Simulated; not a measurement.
**Run report: AlN, Wannier-function calculation**

AlN (2 atoms in the cell), computed with DFT, PBE, plane waves, PAW, no spin polarisation.

The structure was built on a prototype by a generator. The geometry comes from this level: r2SCAN.

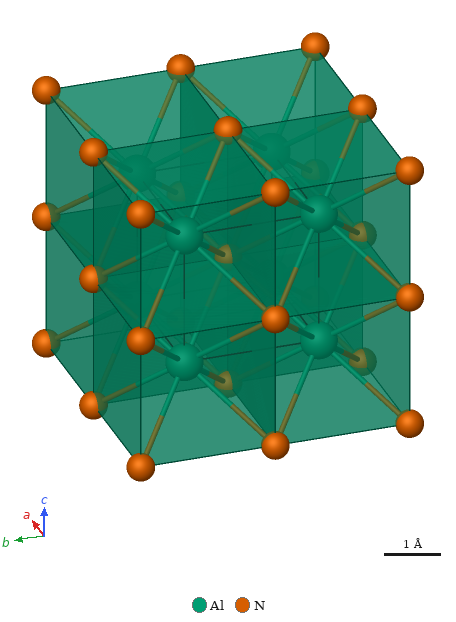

*The input geometry (polyhedral view of the cell of the calculation, seen at an oblique angle; polyhedra are completed across the faces of the cell). An atom can appear more than once, as a periodic image.*

### Input
```yaml
crystal:
  lattice:
    - [2.5854596279, 0.0, 0.0]
    - [0.0, 2.5854596279, 0.0]
    - [0.0, 0.0, 2.5854596279]
  atoms:
    - { symbol: Al, position: [0.0, 0.0, 0.0] }
    - { symbol: "N", position: [0.5, 0.5, 0.5] }
kpoints:
  mp_grid: { grid: [8, 8, 8] }
  band_path:
    path:
      - [[0.0, 0.0, 0.0], [-3.232588026625e-104, 0.5, 1.343869737463e-69], [0.5, 0.5, -2.405432562778e-35], [0.0, 0.0, 0.0], [0.5, 0.5, 0.5], [-3.232588026625e-104, 0.5, 1.343869737463e-69]]
      - [[0.5, 0.5, 0.5], [0.5, 0.5, -2.405432562778e-35]]
    npoints: 10
hamiltonian:
  xc: pbe
scf:
  occupations: { method: fermi_dirac, width: 0.02 }
  n_extra_bands: 6
output:
  forces: false
  stress: false
  eigenvalues: true
  wannier:
    kmesh: [6, 6, 6]
    projections: [{ species: Al, l: s, shell: 3 }, { species: "N", l: p, shell: 2 }]
    minimise: true
    write_hr: true
    conv_tol: 1.0e-08
    max_iter: 1000
    disentanglement: { window: [-8.51, 28.14], frozen_window: [6.43, 12.13] }
  write_density: true
  write_potential: true
  elf: true
  volumetric_format: npy
```

### File wannier.win
```
! dft wannier90 interface
! projections by site (counted from 0) and shell: 0 3S, 1 2P
! states of the run's bands (counted from 1): 1-10
num_bands = 10
num_wann  = 4
num_iter  = 2000
conv_tol = 1e-8
conv_window = 5
dis_win_min = -8.51
dis_win_max = 28.14
dis_froz_min = 6.43
dis_froz_max = 12.13
dis_num_iter = 10000
guiding_centres = true
write_hr = true

begin unit_cell_cart
Ang
             2.5854596279                      0.0                      0.0
                      0.0             2.5854596279                      0.0
                      0.0                      0.0             2.5854596279
end unit_cell_cart

begin atoms_frac
Al                       0.0                      0.0                      0.0
N                        0.5                      0.5                      0.5
end atoms_frac

mp_grid = 6 6 6
```

Hardware: 4 threads of Arm Neoverse V1, 24 GiB of memory available, shared host.

Launch command:
```bash
dft run input.yaml --threads 4 --pin off --max-ram 3686MiB --backend cpu --events-out ev --progress --plain --runs-dir out
```

### Log
```
scf.n_extra_bands = 6 over 4 filled bands (N_el = 8.0): the run solves 10 bands
Engine: dft, aarch64-unknown-linux-gnu
Pseudopotentials: kind: paw
Pseudopotential: Al, paw, valence charge 3, recommended cutoff 420 eV (normal), Al.paw
Pseudopotential: N, paw, valence charge 5, recommended cutoff 420 eV (normal), N.paw
Functional definition: PBE
  parameter kappa = 0.804
  parameter beta = 0.06672455060314922
  exchange = pbe_x(kappa = kappa, mu = beta*pi^2/3)
  correlation = pbe_c(beta = beta)
Crystal: 2 atoms, lattice volume = 17.283 Å³
Basis set: ecut = 420 eV, 341 PW (Γ)
Bands: 10, of which v1, the nominal top of the filled ones, is band 4 counted from 1 (3 counted from 0)
Symmetry: 48 space group operations
Space group: Pm-3m (ITA 221), of the structure as read, at distance tolerance 2.6e-5 Å
k-points: 35 of 512
Non-local potential: Al, projectors of the file, l = 0: 2, l = 1: 2, l = 2: 1
Non-local potential: N, projectors of the file, l = 0: 2, l = 1: 2, l = 2: 1
PAW form: soft (Blöchl's): semilocal exchange-correlation on the pseudo side does not see the compensation charge
PAW one-centre angular grid: Al, 110 points (default); XC on 64 Gauss nodes
PAW one-centre angular grid: N, 110 points (default); XC on 64 Gauss nodes
Initial density: superposition of atomic densities (neutral atoms: chi_scale 0, normalization atom), corrected by the library's trained network
Initial wavefunctions: pseudopotential atomic-orbital guess
Functional: x = pbe(κ = 0.804, μ = 0.2195149727645171), c = pbe(β = 0.06672455060314922)
SCF iter   1: F=—  HF=-920.790966 eV  |F-HF|=—  |Δ(HF+E_count)|=         —  Δρ=1.81e-3  dr2=2.87e-4  ethr=1.77e-3  ⟨swp⟩=5.2  Hψ=2326  notcnv=0
preconditioner: auto → none  [insulator: Δε(μ)=0.107 eV  Ē_g=17.578 eV  σ=0.020 eV  W_gap=0.87  n_scr=0 (ndim 8)  ℏωp=25.3 eV  f_vac=0.000  D(μ)=0.39/eV (n_scr^D=0)  ε∞_Penn≈3.1]
SCF iter   2: F=—  HF=-920.791096 eV  |F-HF|=—  |Δ(HF+E_count)|=   1.30e-4  Δρ=7.78e-4  dr2=3.38e-5  ethr=3.59e-6  ⟨swp⟩=2.7  Hψ=785  notcnv=0  defer=21
SCF iter   3: F=—  HF=-920.791178 eV  |F-HF|=—  |Δ(HF+E_count)|=   8.13e-5  Δρ=1.29e-4  dr2=1.36e-6  ethr=4.23e-7  ⟨swp⟩=2.1  Hψ=445  notcnv=0  defer=21
iter 4 did not close the SCF: its close was put off for the readings that it lacked (scf_convergence_deferred on its scf_iter line)
SCF iter   4: F=-920.791179 eV  HF=-920.791179 eV  |F-HF|=1.26e-8  |Δ(HF+E_count)|=   1.55e-6  Δρ=1.09e-5  dr2=1.84e-8  ethr=1.70e-8  ⟨swp⟩=2.2  Hψ=437  notcnv=0  defer=21
iter 5 did not close the SCF: its close was put off for the readings that it lacked (scf_convergence_deferred on its scf_iter line)
SCF iter   5: F=-920.791179 eV  HF=-920.791179 eV  |F-HF|=1.10e-11  |Δ(HF+E_count)|=   2.29e-9  Δρ=4.75e-7  dr2=1.45e-11  ethr=2.30e-10  ⟨swp⟩=1.7  Hψ=361  notcnv=0  defer=21
SCF iter   6: F=-920.791179 eV  HF=-920.791179 eV  |F-HF|=1.14e-13  |Δ(HF+E_count)|=  1.88e-11  Δρ=2.97e-8  dr2=4.68e-14  ethr=1.00e-12  ⟨swp⟩=3.8  Hψ=1323  notcnv=0
SCF 1 converged in 6 iterations: F = -920.791179 eV  dr2 = 4.68e-14
  greatest PAW one-centre occupation: 0.807 electrons in one spin orbital (limit 2), on the N atom at site 1 (counted from 0), in its partial waves of l = 0
NSCF: frozen V_eff on 62 k-points
NSCF: frozen V_eff on 23 k-points
the Wannier pass solved 23 of the 216 points of its mesh, and has the states at the others by symmetry: states obtained by the crystal's operations at points that were solved too leave a residual of 1.93e-13 eV (read by the count's bands and the next), within 4.76e-6 eV
NSCF: frozen V_eff on 23 k-points
the Wannier pass solved 23 of the 216 points of its mesh, and has the states at the others by symmetry: states obtained by the crystal's operations at points that were solved too leave a residual of 3.63e-13 eV (read by the count's bands and the next), within 4.76e-6 eV
SCF converged after 6 iterations
Free energy (F): -920.791179 eV
Harris-Foulkes:  -920.791179 eV  (|F-HF|=1.14e-13)
Internal energy: -920.790427 eV  (E = F + TS)
E sigma→0 (E₀):  -920.790803 eV
Entropy (-TS):   -0.000752 eV (-0.376 meV/atom)
Fermi energy:    12.371670 eV
--- Per-component energies (eV) ---
  E_band       = 41.550337
  E_kinetic    = 158.650368
  E_local      = -163.963541  (includes V_loc(G=0)·N_el)
  E_nonlocal   = 54.928028
  E_hartree    = 61.172813
  E_xc         = -101.997091
  E_vxc        = -108.356458  (∫ρ·V_xc dr)
  E_paw        = -593.947454  (= ΣΔE_a)
  E_vpaw       = -22.053778  (= ΣTr[D̂ρ^β])
  E_aug_tail   = 0.000091  (compensation charges beyond the density's cutoff)
  E_ewald      = -335.633641
  E_smearing   = -0.000752  (= −TS)
  E_closure    = -0.000000  (closes the sum)
  Σ components = -920.791179   (vs F -920.791179, Δ=0.00e0)
--- Band table (eV; the first three rows and the last of 35) ---
  k-point 0: bands = ["-6.1795", "10.7788", "10.7788", "10.7788", "13.4475", "18.5956", "18.5956", "28.4017", "28.4017", "28.4017"]
  k-point 1: bands = ["-5.9141", "8.7498", "10.9142", "10.9142", "14.4159", "18.9164", "19.6911", "27.8471", "27.8471", "28.4957"]
  k-point 2: bands = ["-5.1582", "5.7194", "11.2650", "11.2650", "15.4881", "19.8550", "20.9154", "26.4407", "26.4407", "29.8770"]
  k-point 34: bands = ["0.4829", "7.2880", "7.2880", "7.2880", "13.8485", "13.8485", "13.8485", "20.2141", "31.0702", "31.0702"]
Wannier search: line search 1 of at most 1000: gauge-dependent spread (as the search counts it) 0.1168252 Å², largest recent change 8.8e-2 Å² and fall left 4.7e-5 Å² against conv_tol 1.0e-8 Å², 0 stops escaped
WARN: [file] by an estimate from the overlaps, the levels of the selected subspace lie 0.035 eV from the frozen bands on average, midway between mesh points. Up to 0.02 eV counts as a good interpolation. More projections, another frozen window or a finer output.wannier.kmesh can bring them closer
```

### File rho_z.tsv
```
# z_ang	rho[e/angstrom^3]
# format = dft-planar-average/11
# lattice	2.585459628	0.000000000	0.000000000
# lattice	0.000000000	2.585459628	0.000000000
# lattice	0.000000000	0.000000000	2.585459628
# sites	2
# site	13	0.000000000	0.000000000	0.000000000
# site	7	1.292729814	1.292729814	1.292729814
0.000000	1.803677e-1
0.143637	1.906040e-1
0.287273	2.215692e-1
0.430910	2.750903e-1
0.574547	3.544920e-1
0.718183	4.631246e-1
0.861820	5.979163e-1
1.005457	7.304069e-1
1.149093	8.188384e-1
1.292730	8.475480e-1
1.436366	8.188384e-1
1.580003	7.304069e-1
1.723640	5.979163e-1
1.867276	4.631246e-1
2.010913	3.544920e-1
2.154550	2.750903e-1
2.298186	2.215692e-1
2.441823	1.906040e-1
```

### File v_z.tsv
```
# z_ang	v_es[eV]	v_tot[eV]
# format = dft-planar-average/11
# xc	pbe
# density_cutoff_ev	1680
# datasets	Al=:simpson_from_first_knot:soft	N=:simpson_from_first_knot:soft
# lattice	2.585459628	0.000000000	0.000000000
# lattice	0.000000000	2.585459628	0.000000000
# lattice	0.000000000	0.000000000	2.585459628
# sites	2
# site	13	0.000000000	0.000000000	0.000000000
# site	7	1.292729814	1.292729814	1.292729814
0.000000	3.660643e0	-7.637540e0
0.143637	3.745181e0	-7.488614e0
0.287273	3.982859e0	-7.237180e0
0.430910	4.470597e0	-6.791397e0
0.574547	5.153923e0	-6.254778e0
0.718183	5.389382e0	-6.519487e0
0.861820	4.845368e0	-7.690660e0
1.005457	3.668246e0	-9.308356e0
1.149093	2.467638e0	-1.074855e1
1.292730	1.981398e0	-1.131617e1
1.436366	2.467638e0	-1.074855e1
1.580003	3.668246e0	-9.308356e0
1.723640	4.845368e0	-7.690660e0
1.867276	5.389382e0	-6.519487e0
2.010913	5.153923e0	-6.254778e0
2.154550	4.470597e0	-6.791397e0
2.298186	3.982859e0	-7.237180e0
2.441823	3.745181e0	-7.488614e0
```

### File wannier.spreads.toml
```
omega_i_ang2 = 5.82378908846664
omega_d_ang2 = 0.000000000000000000000000017436198662579727
omega_od_ang2 = 0.11675235718398394
omega_total_ang2 = 5.940541445650624
least_projectability = 0.27657390145383415
b_vectors_match_mmn = true
n_iter = 8
converged = true
rejected_fitted_steps = 0
dis_converged = true
dis_n_iter = 183
dis_n_moved = 0
dis_level_miss = 0.03508769461510593

[[wannier]]
r = [1.2927298139499952, 1.2927298139499852, 1.2927298139499863]
spread = 1.315420376611586

[[wannier]]
r = [1.2927298139499912, 1.2927298139499868, 1.2927298139499963]
spread = 1.315420376623095

[[wannier]]
r = [1.2927298139499943, 1.2927298139499954, 1.2927298139499925]
spread = 1.3154203766236332

[[wannier]]
r = [-0.00000000000011848006669712056, -0.00000000000017547691895523726, -0.0000000000001432189650862126]
spread = 1.9942803157922857

[[curvature_check]]
after_line_search = 8
omega_tilde_before_ang2 = 0.11675235718398394
krylov_steps = 13
lowest_ritz_value_ang2 = 0.05797544001127888
residual_ang2 = 5.244378133498101e-10
settled = true
outcome = "no-negative-curvature"
```

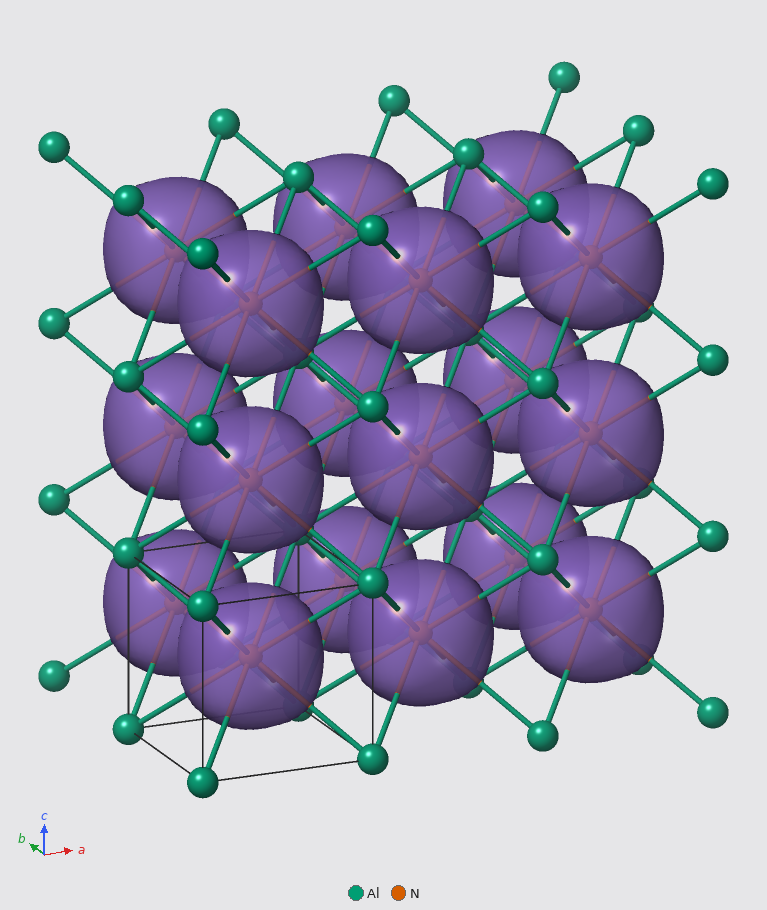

*Isosurface of the valence pseudo-density at 0.4 e/Å³ (purple), seen at an oblique angle. Sticks mark near contacts. The outline is the cell set on symmetry axes.*

At this value the density breaks into separate islands; it holds about 65 % of the electrons treated as valence. It is pinched off along the Al–N (2.24 Å) contacts. On the grid the lowest density along these lines, outside the cores, is 0.27 e/Å³ (Al–N, 2.24 Å). Core electrons are frozen (PAW), so the fields are smoothed inside the atomic spheres.

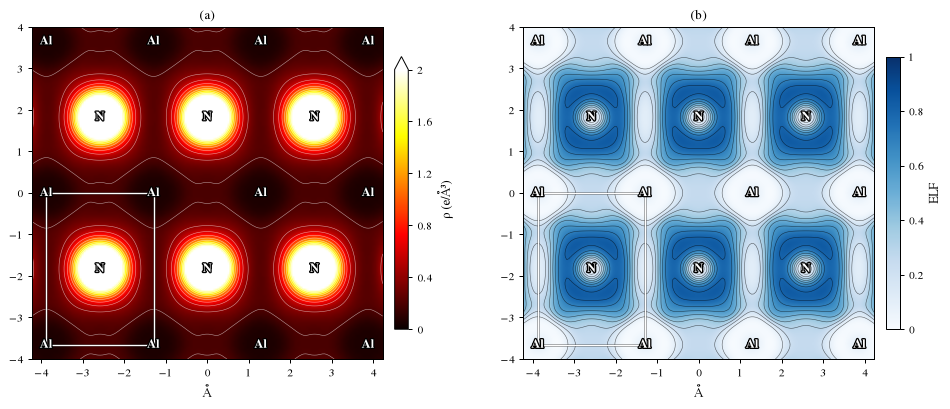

*(a) valence pseudo-density; (b) ELF on the (11̄0) plane of the conventional cell.*

Al–N (2.24 Å): the density is about 0.37 e/Å³ at the midpoint; the ELF is about 0.65 at the midpoint. Away from the nuclei the density in this plane falls to 0.18 e/Å³ at its lowest.

### Summary

```csv
quantity,value
outcome,converged
space group (tolerance 0.01 Å),Pm-3m (221)
electrons treated,8
free energy,−920.7912 eV
total spread of the Wannier functions,5.941 Å²
Fermi energy,12.372 eV
band gap,none (metallic)
wall time,0.9 s (CPU time 2.5 s)
peak memory,0.26 GiB
```

### Notes

Settings chosen away from the usual ones: windows.
